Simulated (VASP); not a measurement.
# PbO (Litharge): the band gap up a ladder of functionals, part 3 of 9

Wanted: bands and gap of PbO (Litharge) from one functional after another. LASPH is on for some levels and off for others; the table marks which. The start is a cell from a database of measured crystal structures.

VASP 6.6.1, plane waves and PAW; the level of theory is named at each step.

So far, least gap on mesh and path (eV): step 2 (bands, level LDA, k 4×4×3) 1.09; step 3 (bands, level PBEsol, k 4×4×3) 1.09; step 4 (bands, level PBE, k 4×4×3) 1.15; step 5 (bands, level r2SCAN, k 4×4×3) 1.46.

The database entry behind the starting cell differs from later determinations by our own check (an axis about 0.4 % long against later determinations), so it need not match the best structure at ambient conditions.

### 6. Bands with TB-mBJ, k 4×4×3

This step: TB-mBJ; plane waves and PAW (Pb_d, O) (VASP 6.6.1).

TB-mBJ is a local potential fitted to gaps: it costs far less than a hybrid but gives no energy.

Contents of INCAR:

```
SYSTEM = PbO
PREC = Accurate
ENCUT = 520
EDIFF = 1E-06
NELM = 150
ISMEAR = 0
SIGMA = 0.02
LREAL = .FALSE.
ALGO = Normal
METAGGA = MBJ
LASPH = .TRUE.
NBANDS = 34
LORBIT = 11
LWAVE = .FALSE.
LCHARG = .FALSE.
KPAR = 4
NCORE = 2
```

Contents of POSCAR:

```
PbO
1.0
    3.9900000000      0.0000000000      0.0000000000
    0.0000000000      3.9900000000      0.0000000000
    0.0000000000      0.0000000000      5.0100000000
Pb O
2 2
Direct
    0.0000000000      0.5000000000      0.2400000000
    0.5000000000      0.0000000000      0.7600000000
    0.0000000000      0.0000000000      0.0000000000
    0.5000000000      0.5000000000      0.0000000000
```

Contents of KPOINTS:

```
Automatic mesh
0
Gamma
4 4 3
0 0 0
```

Contents of KPOINTS_OPT:

```
Line mode
16
Line-mode
Reciprocal
  0.00000000   0.00000000   0.00000000 GAMMA
  0.00000000   0.50000000   0.00000000 X

  0.00000000   0.50000000   0.00000000 X
  0.50000000   0.50000000   0.00000000 M

  0.50000000   0.50000000   0.00000000 M
  0.00000000   0.00000000   0.00000000 GAMMA

  0.00000000   0.00000000   0.00000000 GAMMA
  0.00000000   0.00000000   0.50000000 Z

  0.00000000   0.00000000   0.50000000 Z
  0.00000000   0.50000000   0.50000000 R

  0.00000000   0.50000000   0.50000000 R
  0.50000000   0.50000000   0.50000000 A

  0.50000000   0.50000000   0.50000000 A
  0.00000000   0.00000000   0.50000000 Z

  0.00000000   0.50000000   0.00000000 X
  0.00000000   0.50000000   0.50000000 R

  0.50000000   0.50000000   0.00000000 M
  0.50000000   0.50000000   0.50000000 A
```

Potentials, in the order of the species: Pb_d and O (PBE family, release 64).

On the command line:

```sh
$ mpirun -np 8 vasp_std
```

Numbers of over 12 decimals in the logs are rounded to 6 here.

Output:

```text
[... set-up lines as in an earlier step ...]
 entering main loop
       N       E                     dE             d eps       ncg     rms          rms(c)
DAV:   1     0.278916743526E+04    0.27892E+04   -0.18842E+04   816   0.139E+03
DAV:   2     0.235853080621E+04   -0.43064E+03   -0.40249E+03   840   0.389E+02
DAV:   3     0.230342325338E+04   -0.55108E+02   -0.53546E+02  1010   0.152E+02
DAV:   4     0.230084108943E+04   -0.25822E+01   -0.25739E+01   968   0.336E+01
[...]
DAV:   8     0.230514286205E+04    0.22145E+01   -0.70424E+00   914   0.130E+01    0.496E+00
DAV:   9     0.230498551404E+04   -0.15735E+00   -0.10783E+00   832   0.499E+00    0.445E+00
DAV:  10     0.230465932320E+04   -0.32619E+00   -0.23104E-01  1052   0.283E+00    0.477E+00
[... 130 further cycles ...]
DAV: 141     0.230833723488E+04    0.13745E+01   -0.41812E-01   866   0.493E+00    0.200E+00
DAV: 142     0.230834739500E+04    0.10160E-01   -0.34549E-01  1014   0.335E+00    0.973E-01
DAV: 143     0.230850852020E+04    0.16113E+00   -0.92498E-02   928   0.169E+00    0.131E+00
DAV: 144     0.230904802414E+04    0.53950E+00   -0.15168E-01   926   0.171E+00    0.169E+00
[...]
DAV: 148     0.231140147790E+04   -0.13469E+01   -0.21979E+01  1204   0.365E+01    0.345E+00
DAV: 149     0.231738414676E+04    0.59827E+01   -0.22672E+02   824   0.468E+02    0.246E+00
DAV: 150     0.231516821979E+04   -0.22159E+01   -0.91493E+00  1064   0.218E+01
 -----------------------------------------------------------------------------
|                                                                             |
|           W    W    AA    RRRRR   N    N  II  N    N   GGGG   !!!           |
|           W    W   A  A   R    R  NN   N  II  NN   N  G    G  !!!           |
|           W    W  A    A  R    R  N N  N  II  N N  N  G       !!!           |
|           W WW W  AAAAAA  RRRRR   N  N N  II  N  N N  G  GGG   !            |
|           WW  WW  A    A  R   R   N   NN  II  N   NN  G    G                |
|           W    W  A    A  R    R  N    N  II  N    N   GGGG   !!!           |
|                                                                             |
|     The electronic self-consistency was not achieved in the given           |
|     number of steps (NELM). The forces and other quantities evaluated       |
|     might not be reliable so examine the results carefully. If you find     |
|     spurious results, we suggest increasing NELM, if you were close to      |
|     convergence or switching to a different ALGO or adjusting the           |
|     density mixing parameters otherwise.                                    |
|                                                                             |
 -----------------------------------------------------------------------------

   1 F= 0.23151682E+04 E0= 0.23151682E+04  d E =-.181438E-23
 Start KPOINTS_OPT (optional k-point list driver)
k-point batch [1-12\144]
       N       E                     dE             ncg
DAV:   1     0.645507165376E+04    0.24897E+04     1074
DAV:   2     0.433154200306E+03   -0.60219E+04     1146
DAV:   3    -0.711456748714E+03   -0.11446E+04     1208
DAV:   4    -0.807566698916E+03   -0.96110E+02     1408
[...]
DAV:  13    -0.819253162363E+03   -0.79810E-05     1344
DAV:  14    -0.819253163644E+03   -0.12802E-05     1080
DAV:  15    -0.819253163925E+03   -0.28180E-06     1056
[...]
k-point batch [133-144\144]
       N       E                     dE             ncg
DAV:   1     0.621830615029E+04   -0.10861E+05     1052
DAV:   2     0.386338764545E+03   -0.58320E+04     1150
DAV:   3    -0.723366500594E+03   -0.11097E+04     1250
DAV:   4    -0.819486069032E+03   -0.96120E+02     1392
[...]
DAV:  13    -0.831096050713E+03   -0.60320E-05     1152
DAV:  14    -0.831096051871E+03   -0.11578E-05     1032
DAV:  15    -0.831096052150E+03   -0.27874E-06      992
```

The job ended after 2.9 min (8 MPI ranks of AMD EPYC 7R43, shared host; peak memory 1.3 GiB).

From OUTCAR (step 6):

```text
 k-point     1 :       0.0000    0.0000    0.0000
  band No.  band energies     occupation
    ...
     16       6.1964      2.00000
     17       8.0611      2.00000
     18       8.2649      2.00000
     19       8.2649      2.00000
     20      10.3672      2.00000
     21      16.3710      0.00000
     22      18.5749      0.00000
     23      19.1516      0.00000
     24      19.1516      0.00000
     25      19.1813      0.00000
    ...

  Total      -76.1624267    -76.1624267    -71.0914825      0.0000000      0.0000000      0.0000000
  in kB    -1529.9168869  -1529.9168869  -1428.0540199      0.0000000      0.0000000      0.0000000
  external PRESSURE =   -1495.9625979 kB  Pullay stress =       0.0000000 kB

 POSITION                                       TOTAL-FORCE (eV/Angst)
 -----------------------------------------------------------------------------------
      0.00000      1.99500      1.20240        -0.000000      0.000000     -7.487903
      1.99500      0.00000      3.80760         0.000000      0.000000      7.487903
      0.00000      0.00000      0.00000        -0.000000     -0.000000     -0.000000
      1.99500      1.99500      0.00000        -0.000000     -0.000000     -0.000000
 -----------------------------------------------------------------------------------
    total drift:                               -0.000000      0.000000      0.000000

  FREE ENERGIE OF THE ION-ELECTRON SYSTEM (eV)
  ---------------------------------------------------
  free  energy   TOTEN  =      2315.1682197897 eV

  energy  without entropy=     2315.1682197897  energy(sigma->0) =     2315.16821979

[... 9 parts as in an earlier step ...]

[... 10 further parts left out ...]
[key lines of the parts left out:]
E-fermi :  10.5033
```

The electronic loop ended without reaching EDIFF, so its numbers are not used.

### 7. Bands with AM05, k 4×4×3

This step: AM05; plane waves and PAW (Pb_d, O) (VASP 6.6.1).

AM05 is built from the electron gas and the surface model, and does well on lattice constants.

INCAR: that of step 6 with these lines changed.

```diff
@@ -4,3 +4,3 @@
 EDIFF = 1E-06
-NELM = 150
+NELM = 100
 ISMEAR = 0
@@ -9,4 +9,3 @@
 ALGO = Normal
-METAGGA = MBJ
-LASPH = .TRUE.
+GGA = AM
 NBANDS = 34
```

POSCAR is that of step 6.

KPOINTS is that of step 6.

KPOINTS_OPT is that of step 6.

On the command line:

```sh
$ mpirun -np 8 vasp_std
```

Output:

```text
[... set-up lines as in an earlier step ...]
 entering main loop
       N       E                     dE             d eps       ncg     rms          rms(c)
DAV:   1     0.459818060375E+03    0.45982E+03   -0.18951E+04   816   0.140E+03
DAV:   2     0.312995480209E+02   -0.42852E+03   -0.40134E+03   832   0.390E+02
DAV:   3    -0.234517681696E+02   -0.54751E+02   -0.53129E+02   994   0.152E+02
DAV:   4    -0.259238588534E+02   -0.24721E+01   -0.24635E+01  1000   0.330E+01
[...]
DAV:  12    -0.219234781089E+02    0.23592E-04   -0.21231E-04  1100   0.113E-01    0.140E-02
DAV:  13    -0.219234749322E+02    0.31766E-05   -0.33264E-05  1218   0.467E-02    0.279E-03
DAV:  14    -0.219234754568E+02   -0.52459E-06   -0.42796E-06   876   0.102E-02
   1 F= -.21923475E+02 E0= -.21923475E+02  d E =-.126505E-32
 Start KPOINTS_OPT (optional k-point list driver)
k-point batch [1-12\144]
       N       E                     dE             ncg
DAV:   1     0.281793376042E+04   -0.11474E+04      816
DAV:   2    -0.224249231179E+04   -0.50604E+04      840
DAV:   3    -0.287024832639E+04   -0.62776E+03      944
DAV:   4    -0.290053251329E+04   -0.30284E+02     1014
DAV:   5    -0.290160755946E+04   -0.10750E+01     1128
DAV:   6    -0.290164282797E+04   -0.35269E-01     1120
DAV:   7    -0.290164350899E+04   -0.68102E-03     1144
DAV:   8    -0.290164353672E+04   -0.27729E-04      986
DAV:   9    -0.290164353690E+04   -0.18104E-06      704
[...]
k-point batch [133-144\144]
       N       E                     dE             ncg
DAV:   1     0.264588237194E+04   -0.14434E+05      816
DAV:   2    -0.227346130625E+04   -0.49193E+04      840
DAV:   3    -0.289355853226E+04   -0.62010E+03     1012
DAV:   4    -0.292099136380E+04   -0.27433E+02      992
DAV:   5    -0.292198507825E+04   -0.99371E+00     1152
DAV:   6    -0.292202061025E+04   -0.35532E-01     1114
DAV:   7    -0.292202163464E+04   -0.10244E-02     1156
DAV:   8    -0.292202164220E+04   -0.75645E-05     1002
DAV:   9    -0.292202164234E+04   -0.13825E-06      694
```

It took 40 s on 8 MPI ranks; peak memory 1.2 GiB.

From OUTCAR (step 7):

```text
  Total        0.0011989      0.0011989     -0.1965710      0.0000000     -0.0000000      0.0000000
  in kB        0.0240823      0.0240823     -3.9486302      0.0000000     -0.0000000      0.0000000
  external PRESSURE =      -1.3001552 kB  Pullay stress =       0.0000000 kB

 POSITION                                       TOTAL-FORCE (eV/Angst)
 -----------------------------------------------------------------------------------
      0.00000      1.99500      1.20240         0.000000      0.000000     -0.348315
      1.99500      0.00000      3.80760        -0.000000      0.000000      0.348315
      0.00000      0.00000      0.00000         0.000000     -0.000000      0.000000
      1.99500      1.99500      0.00000         0.000000      0.000000      0.000000
 -----------------------------------------------------------------------------------
    total drift:                                0.000000      0.000000      0.000000

  FREE ENERGIE OF THE ION-ELECTRON SYSTEM (eV)
  ---------------------------------------------------
  free  energy   TOTEN  =       -21.9234754568 eV

  energy  without entropy=      -21.9234754568  energy(sigma->0) =      -21.92347546

[... 2 parts as in an earlier step ...]

[... 1 further part left out ...]
[key lines of the parts left out:]
E-fermi :   5.1453
```

Electronic bands along the path, in eV, zero at the valence-band top; v1 is the highest filled band, c1 the lowest empty one:

| point | v4 | v3 | v2 | v1 | c1 | c2 | c3 | c4 |
| --- | --- | --- | --- | --- | --- | --- | --- | --- |
| Γ | -1.64 | -1.56 | -1.56 | -0.01 | 2.39 | 5.56 | 5.56 | 5.56 |
| X | -2.92 | -2.92 | -1.64 | -1.64 | 3.37 | 3.37 | 6.61 | 6.61 |
| M | -1.67 | -1.67 | -0.94 | -0.94 | 1.16 | 1.16 | 5.26 | 5.26 |
| Γ | -1.64 | -1.56 | -1.56 | -0.01 | 2.39 | 5.56 | 5.56 | 5.56 |
| Z | -1.68 | -1.59 | -1.59 | -0.92 | 1.99 | 3.93 | 3.93 | 4.24 |
| R | -2.88 | -2.88 | -0.97 | -0.97 | 3.09 | 3.09 | 6.23 | 6.23 |
| A | -2.25 | -2.25 | -0.95 | -0.95 | 3.43 | 3.43 | 4.75 | 4.75 |
| Z | -1.68 | -1.59 | -1.59 | -0.92 | 1.99 | 3.93 | 3.93 | 4.24 |
| jump to X | -2.92 | -2.92 | -1.64 | -1.64 | 3.37 | 3.37 | 6.61 | 6.61 |
| R | -2.88 | -2.88 | -0.97 | -0.97 | 3.09 | 3.09 | 6.23 | 6.23 |
| jump to M | -1.67 | -1.67 | -0.94 | -0.94 | 1.16 | 1.16 | 5.26 | 5.26 |
| A | -2.25 | -2.25 | -0.95 | -0.95 | 3.43 | 3.43 | 4.75 | 4.75 |

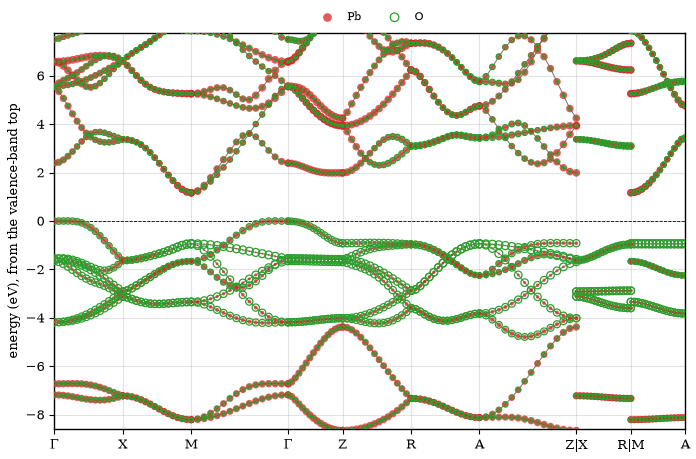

Electronic bands along the path; dots are coloured as in the legend, and their area grows with the weight.

The gap is 1.16 eV, indirect. Against LDA that is +0.07 eV; the cost is about the same.

### 8. Bands with SCAN, k 4×4×3

This step: SCAN; plane waves and PAW (Pb_d, O) (VASP 6.6.1).

SCAN adds the kinetic-energy density; it is numerically more delicate than r2SCAN.

INCAR: that of step 7 with these lines changed.

```diff
@@ -9,3 +9,4 @@
 ALGO = Normal
-GGA = AM
+METAGGA = SCAN
+LASPH = .TRUE.
 NBANDS = 34
```

POSCAR is that of step 7.

KPOINTS is that of step 7.

KPOINTS_OPT is that of step 7.

On the command line:

```sh
$ mpirun -np 8 vasp_std
```

Output:

```text
[... set-up lines as in an earlier step ...]
 entering main loop
       N       E                     dE             d eps       ncg     rms          rms(c)
DAV:   1     0.322179520121E+03    0.32218E+03   -0.19288E+04   816   0.142E+03
DAV:   2    -0.125750737329E+03   -0.44793E+03   -0.41844E+03   848   0.398E+02
DAV:   3    -0.181414548682E+03   -0.55664E+02   -0.54035E+02   996   0.156E+02
DAV:   4    -0.183905030543E+03   -0.24905E+01   -0.24810E+01  1016   0.337E+01
[...]
DAV:  14    -0.168552773909E+03    0.22114E-04   -0.10870E-05  1132   0.262E-02    0.402E-03
DAV:  15    -0.168552749981E+03    0.23927E-04   -0.23276E-06   734   0.112E-02    0.154E-03
DAV:  16    -0.168552749538E+03    0.44317E-06   -0.19021E-07   438   0.431E-03
   1 F= -.16855275E+03 E0= -.16855275E+03  d E =-.751170E-25
 Start KPOINTS_OPT (optional k-point list driver)
k-point batch [1-12\144]
       N       E                     dE             ncg
DAV:   1     0.271007267131E+04   -0.12553E+04      816
DAV:   2    -0.251502248842E+04   -0.52251E+04      832
DAV:   3    -0.316232335084E+04   -0.64730E+03      952
DAV:   4    -0.319227053695E+04   -0.29947E+02      998
DAV:   5    -0.319326597049E+04   -0.99543E+00     1088
DAV:   6    -0.319330534296E+04   -0.39372E-01     1126
DAV:   7    -0.319330658959E+04   -0.12466E-02     1136
DAV:   8    -0.319330659574E+04   -0.61523E-05     1044
DAV:   9    -0.319330659585E+04   -0.10774E-06      664
[...]
k-point batch [133-144\144]
       N       E                     dE             ncg
DAV:   1     0.253648001112E+04   -0.14543E+05      816
DAV:   2    -0.255156085915E+04   -0.50880E+04      848
DAV:   3    -0.318623645373E+04   -0.63468E+03     1002
DAV:   4    -0.321262037275E+04   -0.26384E+02     1000
DAV:   5    -0.321354047194E+04   -0.92010E+00     1142
DAV:   6    -0.321356879136E+04   -0.28319E-01     1070
DAV:   7    -0.321357000572E+04   -0.12144E-02     1192
DAV:   8    -0.321357001211E+04   -0.63938E-05      982
DAV:   9    -0.321357001225E+04   -0.14422E-06      720
```

Run time: 2.1 min. Hardware: 8 MPI ranks; peak memory 1.2 GiB.

OUTCAR, selected parts (step 8):

```text
  Total       -0.1632384     -0.1632384     -0.3388619      0.0000000     -0.0000000      0.0000000
  in kB       -3.2790596     -3.2790596     -6.8069078      0.0000000     -0.0000000      0.0000000
  external PRESSURE =      -4.4550090 kB  Pullay stress =       0.0000000 kB

 POSITION                                       TOTAL-FORCE (eV/Angst)
 -----------------------------------------------------------------------------------
      0.00000      1.99500      1.20240         0.000000      0.000000     -0.238101
      1.99500      0.00000      3.80760        -0.000000      0.000000      0.238101
      0.00000      0.00000      0.00000         0.000000     -0.000000      0.000000
      1.99500      1.99500      0.00000         0.000000      0.000000      0.000000
 -----------------------------------------------------------------------------------
    total drift:                                0.000000      0.000000      0.000000

  FREE ENERGIE OF THE ION-ELECTRON SYSTEM (eV)
  ---------------------------------------------------
  free  energy   TOTEN  =      -168.5527495382 eV

  energy  without entropy=     -168.5527495382  energy(sigma->0) =     -168.55274954

[... 2 parts as in an earlier step ...]

[... 1 further part left out ...]
[key lines of the parts left out:]
E-fermi :   4.9315
```

The electronic bands at the labelled points (eV, zero at the valence-band top; v1 is the highest filled band, c1 the lowest empty one):

| point | v4 | v3 | v2 | v1 | c1 | c2 | c3 | c4 |
| --- | --- | --- | --- | --- | --- | --- | --- | --- |
| Γ | -1.77 | -1.71 | -1.71 | 0.00 | 2.67 | 5.69 | 5.69 | 5.88 |
| X | -3.06 | -3.06 | -1.72 | -1.72 | 3.56 | 3.56 | 6.78 | 6.78 |
| M | -1.74 | -1.74 | -1.08 | -1.08 | 1.25 | 1.25 | 5.48 | 5.48 |
| Γ | -1.77 | -1.71 | -1.71 | 0.00 | 2.67 | 5.69 | 5.69 | 5.88 |
| Z | -1.81 | -1.74 | -1.74 | -1.01 | 2.25 | 4.04 | 4.04 | 4.45 |
| R | -3.02 | -3.02 | -1.05 | -1.05 | 3.23 | 3.23 | 6.40 | 6.40 |
| A | -2.33 | -2.33 | -1.08 | -1.08 | 3.56 | 3.56 | 4.98 | 4.98 |
| Z | -1.81 | -1.74 | -1.74 | -1.01 | 2.25 | 4.04 | 4.04 | 4.45 |
| jump to X | -3.06 | -3.06 | -1.72 | -1.72 | 3.56 | 3.56 | 6.78 | 6.78 |
| R | -3.02 | -3.02 | -1.05 | -1.05 | 3.23 | 3.23 | 6.40 | 6.40 |
| jump to M | -1.74 | -1.74 | -1.08 | -1.08 | 1.25 | 1.25 | 5.48 | 5.48 |
| A | -2.33 | -2.33 | -1.08 | -1.08 | 3.56 | 3.56 | 4.98 | 4.98 |

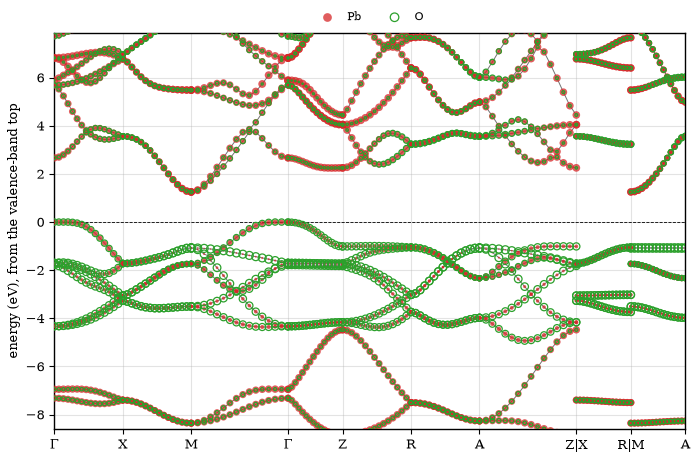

Electronic bands along the path; dots are coloured as in the legend, and their area grows with the weight.

The gap is 1.25 eV, indirect. Against LDA that is +0.16 eV; this run took 3.4 times the core time.

(Part 3 of 9 ends here.)

[Lines on the potential files, build, host, timing and source positions are cut from VASP's logs without a mark.]

[Logs are printed without paths, hosts, clocks, repeated set-up lines and the standing remarks that a program may print on its own settings, such as how far it seeks lower states.]

[Hosts, paths, dates, database ids (printed as entryN), source tags and the programs' standing remarks are cut or masked in the printed files.]

[A measured line is paired with the nearest computed mode of its activity, which favours agreement.]

[In band tables of VASP the shares of atoms and orbitals are scaled to a sum of 1 inside the atoms' spheres.]
